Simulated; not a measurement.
# Collinear magnetic orders of 1 ML Mn on Nb(110), 2 substrate layers

A self-consistent run ends on one state, which hangs on the start. Several orders of 1 ML Mn on Nb(110), 2 substrate layers are therefore started and their energies compared.

Program: an electronic-structure code. Level of theory: PBEsol; plane-wave spin-polarised DFT, collinear, PAW, self-consistent single point; PAW set soft_1. Results are calculated unless marked as measured.

## 1. Set-up

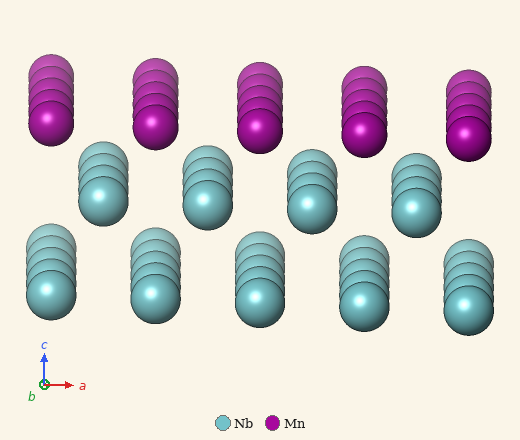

The cell as given, nearly edge on (niobium teal, manganese purple). 4×4×1 cells are drawn. Some periodic images of atoms are drawn too.

The cell holds 3 atoms: 2 Nb and 1 Mn. Its edges and angles: a = 2.882 Å, b = 2.882 Å, c = 18.493 Å, α = 90.0°, β = 90.0°, γ = 109.5°. pseudomorphic film on a typed substrate lattice, hard-sphere layer spacings, unrelaxed, 14 A of vacuum. Vacuum lies along c.

## 2. Start 1: ferro +

The first start has every moment pointing the same way.

input.yaml reads:

```yaml
crystal:
  lattice:
    - [1.66395, -2.353181, 0.0]
    - [1.66395, 2.353181, 0.0]
    - [0.0, 0.0, 18.493488]
  atoms:
    - { symbol: Nb, position: [0.0, 0.0, 0.378512] }
    - { symbol: Nb, position: [0.5, 0.5, 0.505755] }
    - { symbol: Mn, position: [0.0, 0.0, 0.621488], spin: 3.5 }
magnetization:
  spin_polarized: true
kpoints:
  mp_grid: { grid: [14, 14, 1] }
hamiltonian:
  xc: pbesol
  pseudopotentials: { kind: paw, paw: { folder: soft_1 }, xc_functional: pbe }
scf:
  occupations: { method: fermi_dirac, width: 0.1 }
  lower_state_search: "off"
checkpoint:
  write: ground.run
  compress: false
  write_wavefunctions: false
  write_every: 100000
```

On the command line:

```console
$ dft run input.yaml --threads 4 --pin off --max-ram 8192MiB --backend cpu --events-out ev --progress --plain --runs-dir out
```

Numbers of over 12 decimals in the logs are rounded to 6 here.

Log:

```text
Engine: dft, x86_64-unknown-linux-gnu
Pseudopotentials: kind: paw
Pseudopotential: Nb, paw, valence charge 13, recommended cutoff 420 eV (normal), soft_1/Nb.paw
Pseudopotential: Mn, paw, valence charge 15, recommended cutoff 420 eV (normal), soft_1/Mn.paw
Functional definition: PBEsol
  exchange = pbesol_x
  correlation = pbesol_c
Crystal: 3 atoms, lattice volume = 144.825 Å³
Basis set: ecut = 420 eV, 2827 PW (Γ)
Bands: 27, of which v1, the nominal top of the filled ones, is band 21 counted from 1 (20 counted from 0)
Symmetry: 4 space group operations
Space group: Cmm2 (ITA 35), of the structure as read, at distance tolerance 5.3e-5 Å
Magnetic group: BNS 35.165 (UNI 263), of the structure as read, at distance tolerance 5.3e-5 Å
k-points: 57 of 196
Non-local potential: Nb, projectors of the file, l = 0: 3, l = 1: 2, l = 2: 2, l = 3: 1
Non-local potential: Mn, projectors of the file, l = 0: 3, l = 1: 2, l = 2: 3, l = 3: 1
PAW form: soft (Blöchl's): semilocal exchange-correlation on the pseudo side does not see the compensation charge
PAW frozen core: Nb, regenerated for the run's functional, and the local potential with it (the file was generated under x = pbe(κ = 0.804, μ = 0.219515), c = pbe(β = 0.066725))
PAW frozen core: Mn, regenerated for the run's functional, and the local potential with it (the file was generated under x = pbe(κ = 0.804, μ = 0.219515), c = pbe(β = 0.066725))
PAW one-centre angular grid: Nb, 590 points (default); XC on 64 Gauss nodes
PAW one-centre angular grid: Mn, 590 points (default); XC on 64 Gauss nodes
Initial density: superposition of atomic densities (neutral atoms: chi_scale 0, normalization atom)
Starting moments: Σ|m| = 3.5 μB on 1 of 3 sites
Initial wavefunctions: pseudopotential atomic-orbital guess
Functional: x = pbesol(κ = 0.804, μ = 0.123457), c = pbesol(β = 0.046)
SCF iter   1: F=—  HF=-12859.933696 eV  |F-HF|=—  |Δ(HF+E_count)|=         —  Δρ=5.68e-2 (↑3.57e-2 ↓5.68e-2)  dr2=6.02e1  dr2_m=2.65e-1  M=2.633 μB ∫|m|=3.031 μB  β_m=0.30  ethr=3.10e-3  ⟨swp⟩=7.3  Hψ=14345  notcnv=0
preconditioner: auto → LDOS  [metal: Δε(μ)=0.004 eV  Ē_g=4.143 eV  σ=0.100 eV  W_gap=0.01  n_scr=12 (ndim 8)  ℏωp=12.7 eV  f_vac=0.531  D(μ)=4.23/eV (n_scr^D=12)]
spin=Collinear: LDOS preconditioning applied to the charge; magnetization (m = ρ↑ − ρ↓) channel mixes plain (no charge-response kernel on spin).
SCF iter   2: F=—  HF=-12857.809265 eV  |F-HF|=—  |Δ(HF+E_count)|=    2.12e0  Δρ=3.16e-2 (↑2.48e-2 ↓3.16e-2)  dr2=2.04e1  dr2_m=4.14e-2  M=2.916 μB ∫|m|=3.404 μB  β_m=0.30  ethr=3.10e-3  ⟨swp⟩=2.9  Hψ=5961  notcnv=0
SCF iter   3: F=—  HF=-12856.893576 eV  |F-HF|=—  |Δ(HF+E_count)|=   9.16e-1  Δρ=1.38e-2 (↑1.38e-2 ↓7.46e-3)  dr2=1.08e0  dr2_m=6.24e-2  M=3.312 μB ∫|m|=3.838 μB  β_m=0.30  ethr=3.10e-3  ⟨swp⟩=3.4  Hψ=6532  notcnv=0
SCF iter   4: F=—  HF=-12856.860977 eV  |F-HF|=—  |Δ(HF+E_count)|=   3.26e-2  Δρ=1.07e-2 (↑1.07e-2 ↓5.33e-3)  dr2=3.59e-1  dr2_m=4.97e-2  M=3.361 μB ∫|m|=3.915 μB  β_m=0.30  ethr=2.63e-3  ⟨swp⟩=1.4  Hψ=3973  notcnv=0
SCF iter   5: F=—  HF=-12856.855313 eV  |F-HF|=—  |Δ(HF+E_count)|=   5.66e-3  Δρ=7.06e-3 (↑7.06e-3 ↓5.54e-3)  dr2=2.36e-2  dr2_m=4.96e-2  M=3.447 μB ∫|m|=4.014 μB  β_m=0.30  ethr=8.75e-4  ⟨swp⟩=2.1  Hψ=3945  notcnv=0
Mixer restart at iter 5: flushing history
spin-set hold released at iteration 5 (the charge has settled, or the pull on large starting moments outlasts its swing): the magnetisation degrees of freedom join the quasi-Newton model from the next iteration; the mixer history was flushed
SCF iter   6: F=—  HF=-12856.867546 eV  |F-HF|=—  |Δ(HF+E_count)|=   1.22e-2  Δρ=5.54e-3 (↑5.54e-3 ↓5.25e-3)  dr2=1.11e-2  dr2_m=3.71e-2  M=3.489 μB ∫|m|=4.076 μB  β_m=0.65  ethr=5.76e-5  ⟨swp⟩=1.9  Hψ=3921  notcnv=0
SCF iter   7: F=—  HF=-12856.888004 eV  |F-HF|=—  |Δ(HF+E_count)|=   2.05e-2  Δρ=4.06e-3 (↑2.68e-3 ↓4.06e-3)  dr2=4.83e-2  dr2_m=1.46e-2  M=3.569 μB ∫|m|=4.194 μB  β_m=0.82  ethr=2.70e-5  ⟨swp⟩=2.0  Hψ=4131  notcnv=0
SCF iter   8: F=—  HF=-12856.897289 eV  |F-HF|=—  |Δ(HF+E_count)|=   9.29e-3  Δρ=9.47e-4 (↑8.16e-4 ↓9.47e-4)  dr2=1.87e-2  dr2_m=4.20e-5  M=3.645 μB ∫|m|=4.303 μB  β_m=0.69  ethr=2.70e-5  ⟨swp⟩=2.1  Hψ=4315  notcnv=0
SCF iter   9: F=—  HF=-12856.896234 eV  |F-HF|=—  |Δ(HF+E_count)|=   1.05e-3  Δρ=3.14e-4 (↑3.14e-4 ↓2.03e-4)  dr2=7.28e-4  dr2_m=5.74e-5  M=3.638 μB ∫|m|=4.292 μB  β_m=0.69  ethr=2.70e-5  ⟨swp⟩=2.2  Hψ=4215  notcnv=0
SCF iter  10: F=—  HF=-12856.896328 eV  |F-HF|=—  |Δ(HF+E_count)|=   9.35e-5  Δρ=1.72e-4 (↑1.72e-4 ↓1.27e-4)  dr2=2.25e-4  dr2_m=8.32e-6  M=3.643 μB ∫|m|=4.299 μB  β_m=0.74  ethr=1.78e-6  ⟨swp⟩=2.2  Hψ=4497  notcnv=0
SCF iter  11: F=—  HF=-12856.896358 eV  |F-HF|=—  |Δ(HF+E_count)|=   3.04e-5  Δρ=8.35e-5 (↑8.35e-5 ↓7.63e-5)  dr2=4.00e-5  dr2_m=1.91e-6  M=3.644 μB ∫|m|=4.299 μB  β_m=0.74  ethr=5.49e-7  ⟨swp⟩=2.1  Hψ=4057  notcnv=0
SCF iter  12: F=—  HF=-12856.896367 eV  |F-HF|=—  |Δ(HF+E_count)|=   9.41e-6  Δρ=2.38e-5 (↑2.38e-5 ↓2.10e-5)  dr2=7.30e-6  dr2_m=3.85e-7  M=3.646 μB ∫|m|=4.301 μB  β_m=0.81  ethr=9.76e-8  ⟨swp⟩=2.2  Hψ=4456  notcnv=0
SCF iter  13: F=—  HF=-12856.896371 eV  |F-HF|=—  |Δ(HF+E_count)|=   3.34e-6  Δρ=1.14e-5 (↑8.44e-6 ↓1.14e-5)  dr2=1.48e-6  dr2_m=3.56e-8  M=3.647 μB ∫|m|=4.302 μB  β_m=0.76  ethr=1.78e-8  ⟨swp⟩=2.1  Hψ=4274  notcnv=0
SCF iter  14: F=—  HF=-12856.896371 eV  |F-HF|=—  |Δ(HF+E_count)|=   2.84e-7  Δρ=3.83e-6 (↑3.28e-6 ↓3.83e-6)  dr2=1.10e-7  dr2_m=1.17e-8  M=3.647 μB ∫|m|=4.302 μB  β_m=0.79  ethr=3.62e-9  ⟨swp⟩=2.2  Hψ=4382  notcnv=0
iter 15 met the thresholds in force, and the SCF goes on: an eigenvalue changes by 0.79 meV, over its tolerance of 0.50 meV (output.eigenvalues, Limitations)
SCF iter  15: F=-12856.896371 eV  HF=-12856.896371 eV  |F-HF|=1.00e-8  |Δ(HF+E_count)|=   2.99e-8  Δρ=1.28e-6 (↑1.28e-6 ↓1.11e-6)  dr2=1.57e-8  dr2_m=1.35e-9  M=3.647 μB ∫|m|=4.302 μB  β_m=0.88  ethr=2.44e-10  ⟨swp⟩=2.1  Hψ=5722  notcnv=0
SCF iter  16: F=-12856.896371 eV  HF=-12856.896371 eV  |F-HF|=9.28e-11  |Δ(HF+E_count)|=   4.23e-9  Δρ=4.85e-7 (↑4.85e-7 ↓4.65e-7)  dr2=1.18e-9  dr2_m=1.43e-10  M=3.647 μB ∫|m|=4.302 μB  ethr=3.82e-11  ⟨swp⟩=1.0  Hψ=8304  notcnv=0
SCF 1 converged in 16 iterations: F = -12856.896371 eV  dr2 = 1.18e-9
  greatest PAW one-centre occupation: 1.000 electrons in one spin orbital (limit 2), on the Mn atom at site 2 (counted from 0), in its partial waves of l = 0
SCF converged after 16 iterations
an eigenvalue changed by more than its tolerance at an iteration that met the thresholds in force, so the SCF went on 1 time: the last check found none over its tolerance
Magnetization: 3.6474 μB (22.3237 up, 18.6763 down)
Absolute magnetization: 4.3036 μB (∫|ρ↑−ρ↓|, with the PAW one-centre terms)
Spin contamination: 0.3973 ħ² per cell (⟨S²⟩ above its minimum at these occupations)
Per-site moments (μB) at R_I (Å): [(0.048319, 1.188839), (-0.192376, 1.118297), (3.570458, 1.118297)]
Free energy (F): -12856.896371 eV
Harris-Foulkes:  -12856.896371 eV  (|F-HF|=9.28e-11)
Internal energy: -12856.771933 eV  (E = F + TS)
E sigma→0 (E₀):  -12856.834152 eV
Entropy (-TS):   -0.124438 eV (-41.479 meV/atom)
Fermi energy:    3.376023 eV
--- Per-component energies (eV) ---
  E_band       = -922.938474
  E_kinetic    = 1053.446947
  E_local      = -28637.154077  (includes V_loc(G=0)·N_el)
  E_nonlocal   = 659.172006
  E_hartree    = 13561.432834
  E_xc         = -431.546662
  E_vxc        = -531.232580  (∫ρ·V_xc dr)
  E_paw        = -7352.994953  (= ΣΔE_a)
  E_vpaw       = -590.040773  (= ΣTr[D̂ρ^β])
  E_aug_tail   = 0.000174  (compensation charges beyond the density's cutoff)
  E_ewald      = 8290.324729
  E_core_change = 0.547070  (= ΣΔE_core)
  E_smearing   = -0.124438  (= −TS)
  E_closure    = -0.000000  (closes the sum)
  Σ components = -12856.896371   (vs F -12856.896371, Δ=0.00e0)
```

Run time: 20 s. Hardware: 4 threads of Intel Xeon Platinum 8259CL at 2.50GHz (Skylake/Cascade Lake), shared host; peak memory 0.66 GiB; 74 s of CPU time.

Site moment by atom:

| atom | site moment (μB) |
| --- | --- |
| Nb1 | 0.05 |
| Nb2 | -0.19 |
| Mn3 | 3.57 |

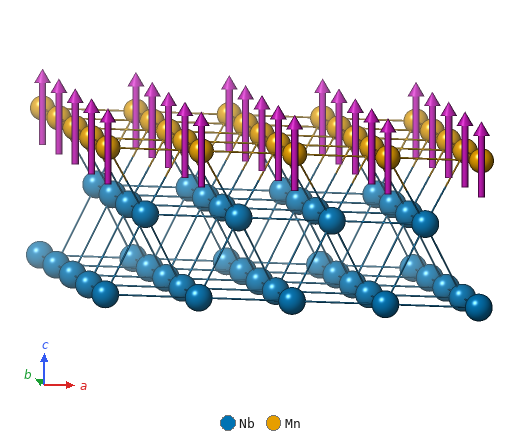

Site moment as arrows, the longest 3.57 μB. Up and down stand for the sign. Arrows give size and sign along the axis of quantisation, drawn up and down the page. 4×4×1 cells are drawn. Some periodic images of atoms are drawn too.

The run ends ferromagnetic, with moments up to 3.57 μB.

## 3. Order 2, typed as antiferro q=(1/2,1/2,0) +−

Wavevectors q are in fractions of the reciprocal vectors of the first cell as typed.

Now an order with opposed moments, at the same cutoff and smearing.

The cell is doubled to 6 atoms to hold this order.

input.yaml, the sections that differ from step 2:

```yaml
crystal:
  lattice:
    - [3.3279, -4.706362, 0.0]
    - [3.3279, 0.0, 0.0]
    - [0.0, 0.0, 18.493488]
  atoms:
    - { symbol: Nb, position: [0.0, 0.0, 0.378512] }
    - { symbol: Nb, position: [0.5, 0.0, 0.378512] }
    - { symbol: Nb, position: [0.0, 0.5, 0.505755] }
    - { symbol: Nb, position: [0.5, 0.5, 0.505755] }
    - { symbol: Mn, position: [0.0, 0.0, 0.621488], spin: 3.5 }
    - { symbol: Mn, position: [0.5, 0.0, 0.621488], spin: -3.5 }
kpoints:
  mp_grid: { grid: [7, 14, 1] }
# magnetization, hamiltonian, scf, checkpoint: as in step 2
```

Log:

```text
[...]
Crystal: 6 atoms, lattice volume = 289.651 Å³
Basis set: ecut = 420 eV, 5705 PW (Γ)
Bands: 54, of which v1, the nominal top of the filled ones, is band 41 counted from 1 (40 counted from 0)
[... 1 set-up line left out ...]
[...]
k-points: 32 of 98
[...]
Starting moments: Σ|m| = 7 μB on 2 of 6 sites
Starting magnetic order: antiferromagnet; a translation exchanges its spin sublattices: spin-degenerate at every k-point
[...]
SCF iter   1: F=—  HF=-25719.676786 eV  |F-HF|=—  |Δ(HF+E_count)|=         —  Δρ=4.34e-2 (↑4.34e-2 ↓4.34e-2)  dr2=1.07e2  dr2_m=3.25e-1  M=0.000 μB ∫|m|=6.378 μB  β_m=0.30  ethr=3.10e-3  ⟨swp⟩=8.4  Hψ=7577  notcnv=0
[...]
SCF iter  13: F=-25714.044134 eV  HF=-25714.044134 eV  |F-HF|=5.54e-8  |Δ(HF+E_count)|=   1.32e-7  Δρ=2.21e-6 (↑2.21e-6 ↓2.21e-6)  dr2=8.19e-8  dr2_m=5.08e-9  M=0.000 μB ∫|m|=8.528 μB  ethr=1.22e-10  ⟨swp⟩=3.0  Hψ=3726  notcnv=0
SCF 1 converged in 13 iterations: F = -25714.044134 eV  dr2 = 8.19e-8
[...]
SCF converged after 13 iterations
Magnetization: 0.0000 μB (41.0000 up, 41.0000 down)
Absolute magnetization: 8.5299 μB (∫|ρ↑−ρ↓|, with the PAW one-centre terms)
[...]
Per-site moments (μB) at R_I (Å): [(-0.018612, 1.188839), (0.018612, 1.188839), (-0.275411, 1.118297), (0.275411, 1.118297), (3.573770, 1.118297), (-3.573770, 1.118297)]
Free energy (F): -25714.044134 eV
[...]
Internal energy: -25713.794514 eV  (E = F + TS)
E sigma→0 (E₀):  -25713.919324 eV
Entropy (-TS):   -0.249621 eV (-41.603 meV/atom)
Fermi energy:    3.196423 eV
[...]
```

The job ended after 17 s (4 threads; peak memory 1 GiB).

Site moment by atom:

| atom | site moment (μB) |
| --- | --- |
| Nb1 | -0.02 |
| Nb2 | 0.02 |
| Nb3 | -0.28 |
| Nb4 | 0.28 |
| Mn5 | 3.57 |
| Mn6 | -3.57 |

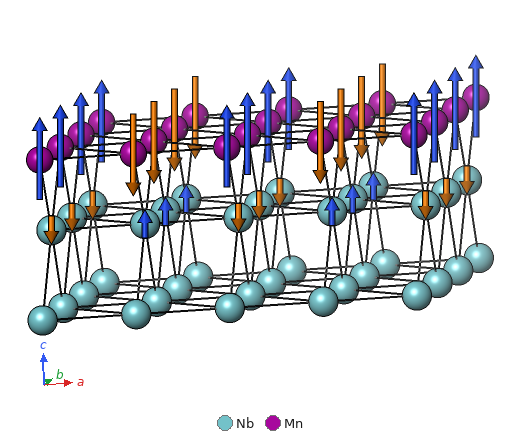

Site moment as arrows, the longest 3.57 μB. Up and down stand for the sign. Arrows give size and sign along the axis of quantisation, drawn up and down the page. Each arrow also spans its atom, so small moments look longer than they are. The two directions have two colours. 2×3×1 cells are drawn. Some periodic images of atoms are drawn too.

The run ends antiferromagnetic, with moments up to 3.57 μB, 41.9 meV an atom below the first run in free energy.

## 4. Run 3 (antiferro q=(0,1/2,0) +−)

The density is converged from the given moments; the state reached depends on that start.

The cell is doubled to 6 atoms to hold this order.

This run holds the same structure in another cell (a 5.764 → 2.882 Å, b 3.328 → 5.764 Å, γ 54.7 → 109.5°).

input.yaml, the sections that differ from step 3:

```yaml
crystal:
  lattice:
    - [1.66395, -2.353181, 0.0]
    - [3.3279, 4.706362, 0.0]
    - [0.0, 0.0, 18.493488]
  atoms:
    - { symbol: Nb, position: [0.0, 0.0, 0.378512] }
    - { symbol: Nb, position: [0.0, 0.5, 0.378512] }
    - { symbol: Nb, position: [0.5, 0.25, 0.505755] }
    - { symbol: Nb, position: [0.5, 0.75, 0.505755] }
    - { symbol: Mn, position: [0.0, 0.0, 0.621488], spin: 3.5 }
    - { symbol: Mn, position: [0.0, 0.5, 0.621488], spin: -3.5 }
kpoints:
  mp_grid: { grid: [14, 7, 1] }
# magnetization, hamiltonian, scf, checkpoint: as in step 3
```

Log:

```text
[...]
Crystal: 6 atoms, lattice volume = 289.651 Å³
Basis set: ecut = 420 eV, 5661 PW (Γ)
Bands: 54, of which v1, the nominal top of the filled ones, is band 41 counted from 1 (40 counted from 0)
Symmetry: 2 space group operations
[...]
k-points: 50 of 98
[...]
Starting moments: Σ|m| = 7 μB on 2 of 6 sites
[...]
Per-site moments (μB) at R_I (Å): [(-0.015682, 1.188839), (0.015682, 1.188839), (-1.28959411121936e-16, 1.118297), (1.68949974398612e-17, 1.118297), (3.586192, 1.118297), (-3.586192, 1.118297)]
Free energy (F): -25713.825168 eV
[...]
Internal energy: -25713.562544 eV  (E = F + TS)
E sigma→0 (E₀):  -25713.693856 eV
Entropy (-TS):   -0.262624 eV (-43.771 meV/atom)
Fermi energy:    3.253924 eV
[...]
[key lines of the parts left out:]
SCF converged after 13 iterations
Magnetization: 0.0000 μB (41.0000 up, 41.0000 down)
```

Elapsed: 24 s, on 4 threads; peak memory 1.2 GiB.

Site moment by atom:

| atom | site moment (μB) |
| --- | --- |
| Nb1 | -0.02 |
| Nb2 | 0.02 |
| Nb3 | 0.00 |
| Nb4 | 0.00 |
| Mn5 | 3.59 |
| Mn6 | -3.59 |

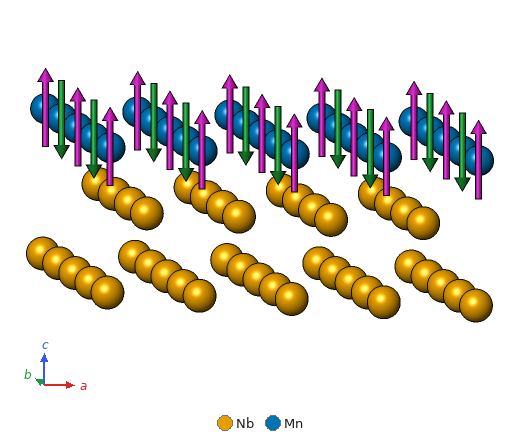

Site moment as arrows, the longest 3.59 μB. Up and down stand for the sign. Arrows give size and sign along the axis of quantisation, drawn up and down the page. The two directions have two colours. 4×2×1 cells are drawn. Some periodic images of atoms are drawn too.

The run ends antiferromagnetic, with moments up to 3.59 μB, 5.40 meV an atom below the first run in free energy.

## 5. The states side by side

Lowest of the starts tried; no proof of the ground state. Ranking, by row:

| typed order | final state | order kept | energy over the lowest (meV an atom) | energy (meV a magnetic atom) | largest moment (μB) | net moment (μB a cell) | atoms |
| --- | --- | --- | --- | --- | --- | --- | --- |
| antiferro q=(1/2,1/2,0) +- | antiferromagnetic | yes | 0 | 0 | 3.574 | 0 | 6 |
| antiferro q=(0,1/2,0) +- | antiferromagnetic | yes | 36.49 | 109.5 | 3.586 | 0 | 6 |
| ferro + | ferromagnetic | yes | 41.9 | 125.7 | 3.57 | 3.647 | 3 |

## 6. Check by the couplings

Couplings from a run on the lowest state (constrained moments), for some of the shells:

| pair | distance (Å) | mean J (meV) | range within the shell (meV) |
| --- | --- | --- | --- |
| Mn–Mn | 2.88 | -7.82 | 0 |
| Mn–Mn | 3.33 | 11.2 | 0 |
| Mn–Mn | 4.71 | 1.53 | 0 |
| Mn–Mn | 5.52 | -4.09 | 0 |
| Mn–Mn | 5.76 | 1.90 | 0 |
| Mn–Mn | 6.66 | -3.62 | 0 |
| Mn–Mn | 7.25 | -0.552 | 0 |

With E = −Σ J e·e over ordered pairs, summed pair by pair out to 8.15 Å, the orders cost (meV a magnetic atom):

| typed order | self-consistent | from the couplings |
| --- | --- | --- |
| antiferro q=(1/2,1/2,0) +- | 0.0 | 0.0 |
| antiferro q=(0,1/2,0) +- | 109.5 | 104.3 |
| ferro + | 125.7 | 99.7 |

## 7. Results

```json
{
 "lowest state found": "antiferromagnetic (typed antiferro q=(1/2,1/2,0) +−)",
 "largest site moment in that state": "3.57 μB",
 "net moment a cell in that state": "0 μB",
 "next state": "antiferromagnetic, 109 meV a magnetic atom higher"
}
```

Of the runs that finished, the antiferromagnetic state from the start «antiferro q=(1/2,1/2,0) +−» lies lowest, with moments up to 3.57 μB, 109 meV a magnetic atom below the next, another antiferromagnetic state. The moments on Mn change by no more than 1 % between the orders, so they keep their size. The couplings rank the orders otherwise than the self-consistent runs; why was not tested.

What this leaves open: Only free energies at a smearing of 0.1 eV are compared; with states at the Fermi level the differences shift at zero width. Only the starts of this study were tried, which is no proof of the ground state: further patterns and wavevectors are not in the ranking. The program's own search for lower states was off in the run that this rests on.

[Logs and program files are shortened in this print: banners, set-up blocks, solver, clock and traceback lines can be left out without a mark of their own.]

[Logs are printed without paths, hosts, clocks, repeated set-up lines and the standing remarks that a program may print on its own settings, such as how far it seeks lower states.]

[Hosts, paths, dates, database ids (printed as entryN), source tags and the programs' standing remarks are cut or masked in the printed files.]

[Where a cell is said to come from a database of computed structures, the database is the Materials Project.]
